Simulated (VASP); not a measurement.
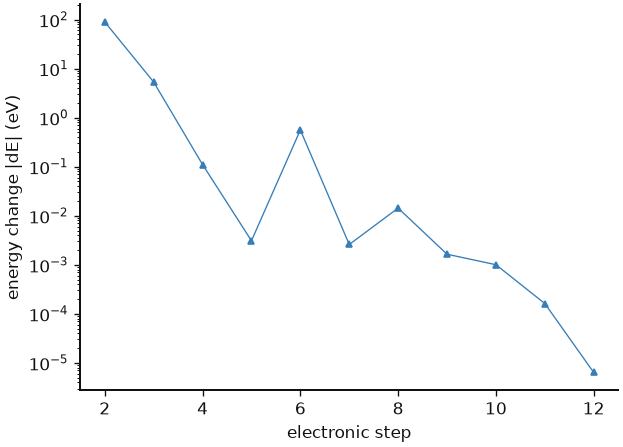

The plot shows the electronic steps of a calculation: energy change |dE|.

BaS (2 atoms in the cell), run with VASP.

INCAR
```
ENCUT = 520.000000
SIGMA = 0.020000
GGA = PE
IBRION = -1
ISIF = 2
ISMEAR = -1
NBANDS = 15
NELM = 120
NSW = 0
LASPH = .TRUE.
LCHARG = .FALSE.
LWAVE = .FALSE.
LREAL = .FALSE.
EDIFF = 1e-05
PREC = High
```

KPOINTS
```
KPOINTS created by Atomic Simulation Environment
0
Gamma
8 8 8
0 0 0
```

POSCAR
```
Ba S
 1.0000000000000000
     0.0000000000000000    3.3723856668000001    3.1586207221999998
     3.3723856668000001    0.0000000000000000    3.1586207221999998
     3.3723856668000001    3.3723856668000001    0.0000000000000000
 Ba  S
   1   1
Cartesian
  0.0000000000000000  0.0000000000000000  0.0000000000000000
  3.3723856668000001  3.3723856668000001  3.1586207221999998
```

How did this run end?

Answer. It converged, after 12 steps. The energy change falls unevenly and jumps up by a factor of two or more twice on the way down, most sharply at step 6 (by a factor of about 200). The jump at step 6 comes where the charge density, held fixed for the first 5 steps, starts to be updated.

The VASP run behind this (2 atoms in its input) took 57 s (wall time) on one MPI rank of Intel Xeon Platinum 8488C. Launch command: `mpirun -np 1 vasp_std`. The host was shared with other jobs, which can slow a run.
